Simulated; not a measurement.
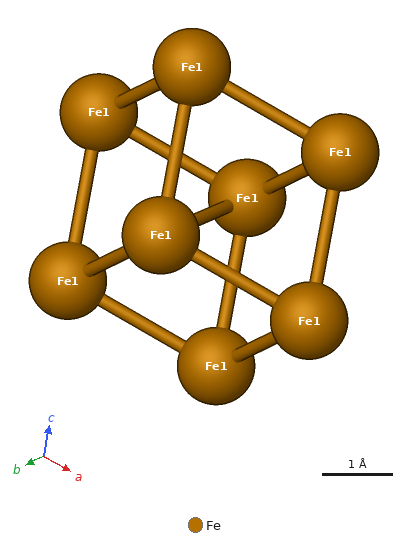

Figure 1. The starting structure (ball-and-stick view of the cell of the calculation, seen at an oblique angle; atoms are numbered from 1 in the order of the input). Near neighbours in the crystal (not all of them lie inside the picture): Fe has 8 Fe at 2.45 Å.

## Fe: geometry relaxation

Fe (1 atom in the cell), computed with DFT, PBE, PAW with the program's default frozen-core files, scalar-relativistic, spin-polarised.

The structure was built on a prototype by a generator; it need not be a known phase. It belongs to a series of runs on one base structure; here: bulk cell relaxed. Figures and captions count atoms from 1; the log counts them from 0 in places.

## Output
```
Engine: dft, aarch64-unknown-linux-gnu
Pseudopotentials: kind: paw
Pseudopotential: Fe, paw, valence charge 16, recommended cutoff 420 eV (normal), Fe.paw
Functional definition: PBE
  parameter kappa = 0.804
  parameter beta = 0.06672455060314922
  exchange = pbe_x(kappa = kappa, mu = beta*pi^2/3)
  correlation = pbe_c(beta = beta)
Crystal: 1 atoms, lattice volume = 11.364 Å³
Basis set: ecut = 420 eV, 225 PW (Γ), exchange–correlation on 36×36×36 points (8 copies of the dense FFT grid, shifted against one another)
Bands: 14, of which v1, the nominal top of the filled ones, is band 8 counted from 1 (7 counted from 0)
Symmetry: 48 space group operations
Space group: Im-3m (ITA 229), of the structure as read, at distance tolerance 2.2e-5 Å
Magnetic group: BNS 229.140 (UNI 1642), of the structure as read, at distance tolerance 2.2e-5 Å
k-points: 286 of 9261
Non-local potential: Fe, projectors of the file, l = 0: 3, l = 1: 2, l = 2: 3, l = 3: 1
PAW form: soft (Blöchl's): semilocal exchange-correlation on the pseudo side does not see the compensation charge
PAW one-centre angular grid: Fe, 590 points (default); XC on 64 Gauss nodes
Initial density: superposition of atomic densities (chi_scale 0.1, normalization cell)
Starting moments: Σ|m| = 2.5 μB on 1 of 1 site
Initial wavefunctions: pseudopotential atomic-orbital guess
Functional: x = pbe(κ = 0.804, μ = 0.2195149727645171), c = pbe(β = 0.06672455060314922)
SCF iter   1: F=—  HF=-4480.526958 eV  |F-HF|=—  |Δ(HF+E_count)|=         —  Δρ=8.33e-2 (↑6.89e-2 ↓8.33e-2)  dr2=1.59e0  dr2_m=6.26e-2  M=2.201 μB ∫|m|=2.243 μB  β_m=0.30  ethr=3.10e-3  ⟨swp⟩=4.7  Hψ=38201  notcnv=0
Mixer restart at iter 1: flushing history
preconditioner: auto → none  [metal: Δε(μ)=0.004 eV  Ē_g=14.549 eV  σ=0.100 eV  W_gap=0.01  n_scr=0 (ndim 8)  ℏωp=31.2 eV  f_vac=0.000  D(μ)=0.91/eV (n_scr^D=12)]
SCF iter   2: F=—  HF=-4479.891535 eV  |F-HF|=—  |Δ(HF+E_count)|=   6.35e-1  Δρ=3.56e-2 (↑3.56e-2 ↓2.12e-2)  dr2=3.33e-2  dr2_m=7.04e-2  M=2.267 μB ∫|m|=2.334 μB  β_m=0.29  ethr=3.10e-3  ⟨swp⟩=3.1  Hψ=20252  notcnv=0  defer=279
SCF iter   3: F=—  HF=-4480.112408 eV  |F-HF|=—  |Δ(HF+E_count)|=         —  Δρ=1.75e-2 (↑1.58e-2 ↓1.75e-2)  dr2=3.36e-3  dr2_m=2.58e-2  M=2.202 μB ∫|m|=2.275 μB  β_m=0.29  ethr=2.08e-4  ⟨swp⟩=2.6  Hψ=16091  notcnv=0  defer=280
Mixer restart at iter 3: flushing history
SCF iter   4: F=—  HF=-4480.259190 eV  |F-HF|=—  |Δ(HF+E_count)|=   1.47e-1  Δρ=1.29e-2 (↑1.23e-2 ↓1.29e-2)  dr2=3.77e-3  dr2_m=1.43e-2  M=2.193 μB ∫|m|=2.275 μB  β_m=0.64  ethr=2.10e-5  ⟨swp⟩=2.0  Hψ=15175  notcnv=0  defer=278
SCF iter   5: F=—  HF=-4480.492438 eV  |F-HF|=—  |Δ(HF+E_count)|=   2.33e-1  Δρ=3.01e-3 (↑3.01e-3 ↓2.85e-3)  dr2=5.42e-4  dr2_m=4.20e-4  M=2.159 μB ∫|m|=2.267 μB  β_m=0.70  ethr=2.10e-5  ⟨swp⟩=2.3  Hψ=16099  notcnv=0  defer=275
SCF iter   6: F=—  HF=-4480.498592 eV  |F-HF|=—  |Δ(HF+E_count)|=   6.15e-3  Δρ=7.63e-3 (↑7.63e-3 ↓2.77e-3)  dr2=8.37e-3  dr2_m=6.62e-4  M=2.172 μB ∫|m|=2.284 μB  β_m=0.53  ethr=3.39e-6  ⟨swp⟩=2.0  Hψ=17659  notcnv=0  defer=264  recentre
SCF iter   7: F=—  HF=-4480.500580 eV  |F-HF|=—  |Δ(HF+E_count)|=   1.99e-3  Δρ=2.15e-4 (↑2.15e-4 ↓1.92e-4)  dr2=5.33e-6  dr2_m=2.66e-6  M=2.157 μB ∫|m|=2.272 μB  β_m=0.61  ethr=3.39e-6  ⟨swp⟩=2.0  Hψ=15596  notcnv=0  defer=263
SCF iter   8: F=—  HF=-4480.500612 eV  |F-HF|=—  |Δ(HF+E_count)|=   3.25e-5  Δρ=9.44e-5 (↑9.44e-5 ↓6.04e-5)  dr2=3.12e-7  dr2_m=4.91e-7  M=2.157 μB ∫|m|=2.272 μB  β_m=0.80  ethr=3.33e-8  ⟨swp⟩=2.0  Hψ=10671  notcnv=0  defer=262
SCF iter   9: F=—  HF=-4480.500617 eV  |F-HF|=—  |Δ(HF+E_count)|=   4.88e-6  Δρ=1.18e-5 (↑4.95e-6 ↓1.18e-5)  dr2=4.29e-9  dr2_m=6.96e-9  M=2.157 μB ∫|m|=2.272 μB  β_m=0.90  ethr=1.95e-9  ⟨swp⟩=2.3  Hψ=12321  notcnv=0  defer=262
SCF iter  10: F=-4480.500617 eV  HF=-4480.500617 eV  |F-HF|=5.61e-8  |Δ(HF+E_count)|=   2.03e-8  Δρ=1.92e-5 (↑1.92e-5 ↓9.75e-6)  dr2=6.75e-8  dr2_m=2.44e-9  M=2.157 μB ∫|m|=2.272 μB  ethr=2.68e-11  ⟨swp⟩=1.3  Hψ=23245  notcnv=0
SCF 1 converged in 10 iterations: F = -4480.500617 eV  dr2 = 6.75e-8
  greatest PAW one-centre occupation: 1.001 electrons in one spin orbital (limit 2), on the Fe atom at site 0 (counted from 0), in its partial waves of l = 1
relax step   1: F+E_penalty+E_count = -4480.50061701 eV  Δ(F+E_penalty+E_count) = +0.000e0 eV  max|allowed force component| = 0.000e0 eV/Å  Δτ_max = 0.0000 Å  P = -0.255 GPa  Ω = 11.364 Å³  (10 SCF iters, dr2 threshold 1.00e-7 eV, accepted)
Crystal: 1 atoms, lattice volume = 11.355 Å³
Initial density: handed on by an earlier stage of this run
Starting moments: Σ|m| = 2.5 μB on 1 of 1 site; this step starts from the density that it was given
Initial wavefunctions: those handed on with the density
iter 1 solved again at ethr=4.20e-8 eV; its pass at ethr=3.10e-3 eV (dr2=6.73e-6 eV) is discarded
SCF iter   1: F=—  HF=-4480.500634 eV  |F-HF|=—  |Δ(HF+E_count)|=         —  Δρ=3.44e-4 (↑3.44e-4 ↓9.05e-5)  dr2=6.83e-6  dr2_m=4.33e-6  M=2.155 μB ∫|m|=2.271 μB  β_m=0.65  ethr=4.20e-8  ⟨swp⟩=2.2  Hψ=48544  notcnv=0
preconditioner: auto → none  [metal: Δε(μ)=0.006 eV  Ē_g=15.024 eV  σ=0.100 eV  W_gap=0.01  n_scr=0 (ndim 8)  ℏωp=31.2 eV  f_vac=0.000  D(μ)=0.96/eV (n_scr^D=12)]
SCF iter   2: F=—  HF=-4480.500633 eV  |F-HF|=—  |Δ(HF+E_count)|=   5.24e-7  Δρ=2.29e-4 (↑2.29e-4 ↓1.36e-4)  dr2=8.66e-6  dr2_m=2.32e-7  M=2.156 μB ∫|m|=2.271 μB  β_m=0.34  ethr=4.20e-8  ⟨swp⟩=2.0  Hψ=12503  notcnv=0
SCF iter   3: F=—  HF=-4480.500631 eV  |F-HF|=—  |Δ(HF+E_count)|=   2.24e-6  Δρ=6.43e-5 (↑5.39e-5 ↓6.43e-5)  dr2=1.04e-8  dr2_m=3.56e-7  M=2.156 μB ∫|m|=2.271 μB  β_m=0.59  ethr=4.20e-8  ⟨swp⟩=2.4  Hψ=11328  notcnv=0
SCF iter   4: F=—  HF=-4480.500632 eV  |F-HF|=—  |Δ(HF+E_count)|=   9.02e-7  Δρ=1.50e-5 (↑8.72e-6 ↓1.50e-5)  dr2=5.17e-8  dr2_m=1.58e-9  M=2.155 μB ∫|m|=2.271 μB  β_m=0.79  ethr=6.53e-11  ⟨swp⟩=2.1  Hψ=12880  notcnv=0
SCF iter   5: F=-4480.500632 eV  HF=-4480.500632 eV  |F-HF|=5.26e-8  |Δ(HF+E_count)|=   2.40e-7  Δρ=1.71e-5 (↑1.71e-5 ↓1.09e-5)  dr2=6.28e-8  dr2_m=1.40e-9  M=2.155 μB ∫|m|=2.271 μB  ethr=6.53e-11  ⟨swp⟩=1.9  Hψ=24326  notcnv=0
SCF 2 converged in 5 iterations: F = -4480.500632 eV  dr2 = 6.28e-8
relax step   2: F+E_penalty+E_count = -4480.50063210 eV  Δ(F+E_penalty+E_count) = -1.509e-5 eV  max|allowed force component| = 0.000e0 eV/Å  Δτ_max = 0.0000 Å  P = -0.111 GPa  Ω = 11.355 Å³  energy of the carried Pulay correction = +5.208e-6 eV  (5 SCF iters, dr2 threshold 1.00e-7 eV, accepted)
Crystal: 1 atoms, lattice volume = 11.349 Å³
iter 1 solved again at ethr=2.51e-8 eV; its pass at ethr=3.10e-3 eV (dr2=4.02e-6 eV) is discarded
SCF iter   1: F=—  HF=-4480.500639 eV  |F-HF|=—  |Δ(HF+E_count)|=         —  Δρ=2.66e-4 (↑2.66e-4 ↓6.91e-5)  dr2=4.07e-6  dr2_m=2.59e-6  M=2.154 μB ∫|m|=2.270 μB  β_m=0.65  ethr=2.51e-8  ⟨swp⟩=2.2  Hψ=48187  notcnv=0
preconditioner: auto → none  [metal: Δε(μ)=0.003 eV  Ē_g=15.031 eV  σ=0.100 eV  W_gap=0.01  n_scr=0 (ndim 8)  ℏωp=31.2 eV  f_vac=0.000  D(μ)=0.96/eV (n_scr^D=12)]
SCF iter   2: F=—  HF=-4480.500639 eV  |F-HF|=—  |Δ(HF+E_count)|=   2.92e-7  Δρ=1.77e-4 (↑1.77e-4 ↓1.06e-4)  dr2=5.22e-6  dr2_m=1.36e-7  M=2.155 μB ∫|m|=2.270 μB  β_m=0.34  ethr=2.51e-8  ⟨swp⟩=2.0  Hψ=12492  notcnv=0
SCF iter   3: F=—  HF=-4480.500638 eV  |F-HF|=—  |Δ(HF+E_count)|=   1.33e-6  Δρ=5.01e-5 (↑4.14e-5 ↓5.01e-5)  dr2=6.63e-9  dr2_m=2.13e-7  M=2.155 μB ∫|m|=2.270 μB  β_m=0.59  ethr=2.51e-8  ⟨swp⟩=2.4  Hψ=11323  notcnv=0
SCF iter   4: F=—  HF=-4480.500638 eV  |F-HF|=—  |Δ(HF+E_count)|=   5.87e-7  Δρ=1.18e-5 (↑6.94e-6 ↓1.18e-5)  dr2=3.24e-8  dr2_m=9.08e-10  M=2.155 μB ∫|m|=2.270 μB  β_m=0.79  ethr=4.14e-11  ⟨swp⟩=2.1  Hψ=12880  notcnv=0
SCF iter   5: F=—  HF=-4480.500638 eV  |F-HF|=—  |Δ(HF+E_count)|=   1.33e-7  Δρ=4.89e-6 (↑4.89e-6 ↓2.46e-6)  dr2=4.03e-9  dr2_m=2.53e-10  M=2.155 μB ∫|m|=2.270 μB  β_m=0.90  ethr=4.14e-11  ⟨swp⟩=2.0  Hψ=12758  notcnv=0
SCF iter   6: F=-4480.500639 eV  HF=-4480.500639 eV  |F-HF|=5.06e-9  |Δ(HF+E_count)|=   1.28e-8  Δρ=5.34e-6 (↑5.34e-6 ↓3.32e-6)  dr2=6.04e-9  dr2_m=1.52e-10  M=2.155 μB ∫|m|=2.270 μB  ethr=2.52e-11  ⟨swp⟩=1.7  Hψ=23247  notcnv=0
SCF 3 converged in 6 iterations: F = -4480.500639 eV  dr2 = 6.04e-9
relax step   3: F+E_penalty+E_count = -4480.50063850 eV  Δ(F+E_penalty+E_count) = -6.399e-6 eV  max|allowed force component| = 0.000e0 eV/Å  Δτ_max = 0.0000 Å  P = -0.001 GPa  Ω = 11.349 Å³  energy of the carried Pulay correction = +9.213e-6 eV  (6 SCF iters, dr2 threshold 3.06e-8 eV, accepted)
Initial wavefunctions: pseudopotential atomic-orbital guess (no wavefunctions were taken with the density)
iter 1 solved again at ethr=1.77e-9 eV; its pass at ethr=3.10e-3 eV (dr2=2.83e-7 eV) is discarded
SCF iter   1: F=—  HF=-4480.500630 eV  |F-HF|=—  |Δ(HF+E_count)|=         —  Δρ=3.08e-6 (↑3.08e-6 ↓2.02e-6)  dr2=1.27e-9  dr2_m=9.38e-11  M=2.155 μB ∫|m|=2.270 μB  β_m=0.65  ethr=1.77e-9  ⟨swp⟩=3.1  Hψ=62934  notcnv=0
preconditioner: auto → none  [metal: Δε(μ)=0.003 eV  Ē_g=15.032 eV  σ=0.100 eV  W_gap=0.01  n_scr=0 (ndim 8)  ℏωp=31.2 eV  f_vac=0.000  D(μ)=0.96/eV (n_scr^D=12)]
SCF iter   2: F=—  HF=-4480.500630 eV  |F-HF|=—  |Δ(HF+E_count)|=   2.99e-9  Δρ=3.00e-6 (↑3.00e-6 ↓7.38e-7)  dr2=7.49e-10  dr2_m=1.66e-10  M=2.155 μB ∫|m|=2.270 μB  β_m=0.33  ethr=7.94e-12  ⟨swp⟩=2.0  Hψ=12561  notcnv=0
SCF iter   3: F=—  HF=-4480.500630 eV  |F-HF|=—  |Δ(HF+E_count)|=  5.68e-10  Δρ=7.41e-7 (↑6.19e-7 ↓7.41e-7)  dr2=4.50e-11  dr2_m=1.38e-11  M=2.155 μB ∫|m|=2.270 μB  β_m=0.67  ethr=4.68e-12  ⟨swp⟩=2.6  Hψ=12039  notcnv=0
SCF iter   4: F=—  HF=-4480.500630 eV  |F-HF|=—  |Δ(HF+E_count)|=  5.82e-10  Δρ=2.60e-7 (↑2.60e-7 ↓1.76e-7)  dr2=1.39e-11  dr2_m=4.94e-13  M=2.155 μB ∫|m|=2.270 μB  β_m=0.82  ethr=1.00e-12  ⟨swp⟩=2.1  Hψ=10775  notcnv=0
SCF iter   5: F=—  HF=-4480.500630 eV  |F-HF|=—  |Δ(HF+E_count)|=  2.82e-11  Δρ=5.57e-8 (↑5.57e-8 ↓4.99e-8)  dr2=9.92e-13  dr2_m=1.61e-14  M=2.155 μB ∫|m|=2.270 μB  β_m=0.88  ethr=1.00e-12  ⟨swp⟩=1.0  Hψ=8008  notcnv=0
SCF iter   6: F=-4480.500630 eV  HF=-4480.500630 eV  |F-HF|=9.09e-13  |Δ(HF+E_count)|=  6.37e-12  Δρ=6.40e-9 (↑6.40e-9 ↓4.19e-9)  dr2=3.75e-15  dr2_m=1.30e-15  M=2.155 μB ∫|m|=2.270 μB  ethr=1.00e-12  ⟨swp⟩=3.3  Hψ=27846  notcnv=0
SCF 4 converged in 6 iterations: F = -4480.500630 eV  dr2 = 3.75e-15
relax step   4: F+E_penalty+E_count = -4480.50062976 eV  Δ(F+E_penalty+E_count) = +8.746e-6 eV  max|allowed force component| = 0.000e0 eV/Å  Δτ_max = 0.0000 Å  P = -0.003 GPa  Ω = 11.349 Å³  stress off target by 2.61e-3 GPa  SCF on the basis re-selected at this cell (its energy is not comparable with the rows above)  (6 SCF iters)
```

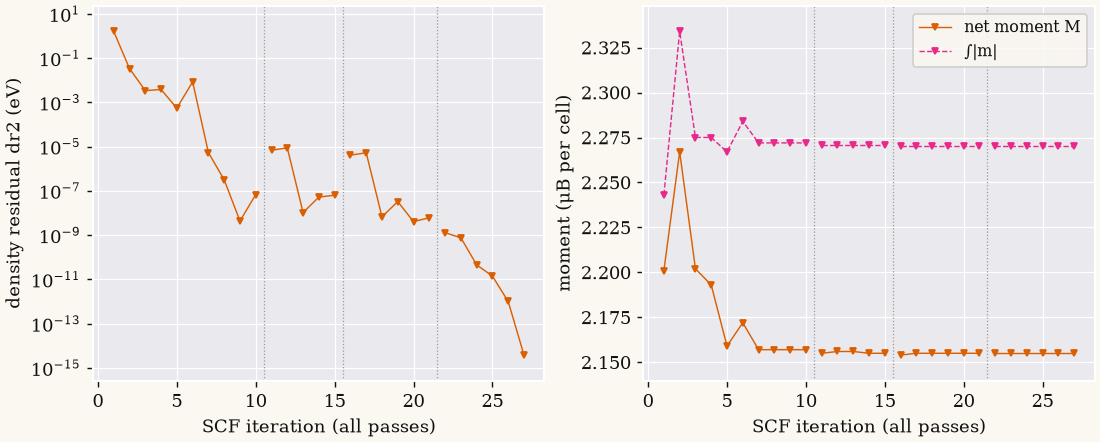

Figure 2. Convergence of the self-consistent field: density residual dr2 and magnetic moment against the SCF iteration. The dotted lines part the SCF passes of the relaxation: geometry steps, rejected trials and re-solves on a re-selected basis. The passes take 10, 5, 6 and 6 iterations. The net moment starts and ends at 2.2 μB per cell.

```
basis re-selected at this cell: Δ(F+E_penalty+E_count) = +8.746e-6 eV, ΔP = -0.001 GPa vs the last step (what re-selecting the basis moved, of the pressure what is left beyond the Pulay correction that the steps carried, after the strain that the cell walked since its last selection, with what the two solves' SCF thresholds leave and, on support functions, any second-order correction that the steps lacked; it is no measure of the basis error at this ecutwfc). This SCF's stress stands 2.61e-3 GPa from its target on what of the cell is left free (relax.cell.stress_tol is 5.00e-2 GPa) and its largest allowed force component is 0.00e0 eV/Å (relax.f_tol is 5.00e-3 eV/Å): within both
SCF converged after 6 iterations
Magnetization: 2.1545 μB (9.0773 up, 6.9227 down)
Absolute magnetization: 2.2698 μB (∫|ρ↑−ρ↓|, with the PAW one-centre terms)
Spin contamination: 0.0369 ħ² per cell (⟨S²⟩ above its minimum at these occupations)
Per-site moments (μB) at R_I (Å): [(2.2011736952269483, 1.0114598652240896)]
Free energy (F): -4480.500630 eV
Harris-Foulkes:  -4480.500630 eV  (|F-HF|=9.09e-13)
Internal energy: -4480.469344 eV  (E = F + TS)
E sigma→0 (E₀):  -4480.484987 eV
Entropy (-TS):   -0.031285 eV (-31.285 meV/atom)
Fermi energy:    18.582001 eV
--- Per-component energies (eV) ---
  E_band       = -211.272483
  E_kinetic    = 350.579911
  E_local      = -2062.701715  (includes V_loc(G=0)·N_el)
  E_nonlocal   = 218.319864
  E_hartree    = 866.545517
  E_xc         = -117.950763
  E_vxc        = -151.889102  (∫ρ·V_xc dr)
  E_paw        = -1366.194668  (= ΣΔE_a)
  E_vpaw       = -298.673465  (= ΣTr[D̂ρ^β])
  E_aug_tail   = 0.000991  (compensation charges beyond the density's cutoff)
  E_ewald      = -2369.068483
  E_smearing   = -0.031285  (= −TS)
  E_closure    = 0.000000  (closes the sum)
  Σ components = -4480.500630   (vs F -4480.500630, Δ=0.00e0)
--- Forces (eV/Å), atoms counted from 1 ---
  atom   1  Fe    -0.00000000     0.00000000     0.00000000
  max |Σ_I F_I| component: 6.57e-32 eV/Å
--- Stress (GPa, compression-positive) ---
       -0.002606      -0.000000      -0.000000
       -0.000000      -0.002606      -0.000000
        0.000000      -0.000000      -0.002606
  P = ⅓ Tr σ = -0.0026 GPa (-0.026 kbar)
--- Relaxed structure (3 steps of the walk, 3 accepted, 1 SCFs on fresh bases) ---
  F+E_penalty+E_count = -4480.50062976 eV   max|allowed force component| = 0.000e0 eV/Å   (the final SCF, on the basis selected at the relaxed cell)
  cell:  # Å, volume = 11.3489 Å³
    - [-1.415676667785771, 1.415676667785771, 1.415676667785771]
    - [1.415676667785771, -1.415676667785771, 1.415676667785771]
    - [1.415676667785771, 1.415676667785771, -1.415676667785771]
  atoms:
    - { symbol: Fe, position: [0.0, 0.0, 0.0] }
```

## Trajectory as extended XYZ (Å, eV, eV/Å), 4 frames, from step=1 to step=4
```
1
Lattice="-1.4163 1.4163 1.4163 1.4163 -1.4163 1.4163 1.4163 1.4163 -1.4163" Properties=species:S:1:pos:R:3:forces:R:3 step=1 energy=-4480.50062 pressure_GPa=-0.25
Fe    0.0000    0.0000    0.0000    0.0000   0.0000   0.0000
1
Lattice="-1.4160 1.4160 1.4160 1.4160 -1.4160 1.4160 1.4160 1.4160 -1.4160" Properties=species:S:1:pos:R:3:forces:R:3 step=2 energy=-4480.50063 pressure_GPa=-0.11
Fe    0.0000    0.0000    0.0000    0.0000   0.0000   0.0000
1
Lattice="-1.4157 1.4157 1.4157 1.4157 -1.4157 1.4157 1.4157 1.4157 -1.4157" Properties=species:S:1:pos:R:3:forces:R:3 step=3 energy=-4480.50064 pressure_GPa=-0.00
Fe    0.0000    0.0000    0.0000    0.0000   0.0000   0.0000
1
Lattice="-1.4157 1.4157 1.4157 1.4157 -1.4157 1.4157 1.4157 1.4157 -1.4157" Properties=species:S:1:pos:R:3:forces:R:3 step=4 energy=-4480.50063 pressure_GPa=-0.00
Fe    0.0000    0.0000    0.0000    0.0000   0.0000   0.0000
```

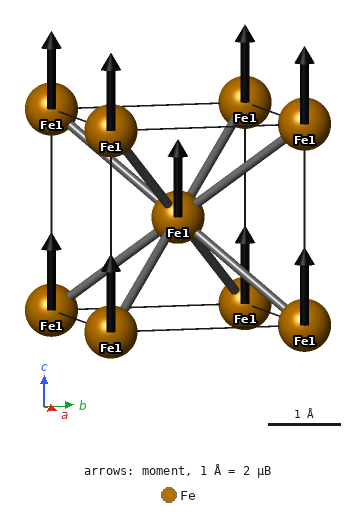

Figure 3. Magnetic moments of the sites as black arrows (ball-and-stick view of the cell 2 times as large as that of the calculation, set on its symmetry axes, seen slightly off an axis; atoms are numbered from 1 in the order of the input); small moments hardly show. The run is collinear, so the axis drawn is arbitrary. Site moments: Fe1 (2.20 μB). They are counted near the atoms and needn't add up to the moment of the cell.

This output came from the following input.

## The input
```yaml
crystal:
  lattice:
    - [-1.4163059443, 1.4163059443, 1.4163059443]
    - [1.4163059443, -1.4163059443, 1.4163059443]
    - [1.4163059443, 1.4163059443, -1.4163059443]
  atoms:
    - { symbol: Fe, position: [0.0, 0.0, 0.0], spin: 2.5 }
magnetization:
  spin_polarized: true
kpoints:
  mp_grid: { grid: [21, 21, 21] }
scf:
  occupations: { method: fermi_dirac, width: 0.1 }
hamiltonian:
  xc: pbe
  pseudopotentials: { kind: paw }
output:
  forces: true
  stress: true
relax:
  f_tol: 0.005
  max_steps: 40
  cell: {}
```

Launched with:
```bash
dft run input.yaml --threads 2 --pin off --max-ram 4096MiB --backend cpu --events-out ev --progress --plain --runs-dir out
```

## Summary

- outcome: converged
- space group (tolerance 0.01 Å): Im-3m (229)
- electrons treated: 16
- free energy: −4480.5006 eV
- Fermi energy: 18.582 eV
- net moment of the cell: 2.15 μB
- integrated absolute moment: 2.27 μB
- pressure: 0.00 GPa
- final volume: 11.35 Å³
- largest force (length of the vector) at the end: under 0.001 eV/Å
- final cell: a = 2.452 Å, b = 2.452 Å, c = 2.452 Å, α = 109.47°, β = 109.47°, γ = 109.47°
- hardware: 2 threads of Arm Neoverse V1, 24 GiB of memory available, shared host
- wall time: 13 s (CPU time 25 s)
- peak memory: 0.36 GiB
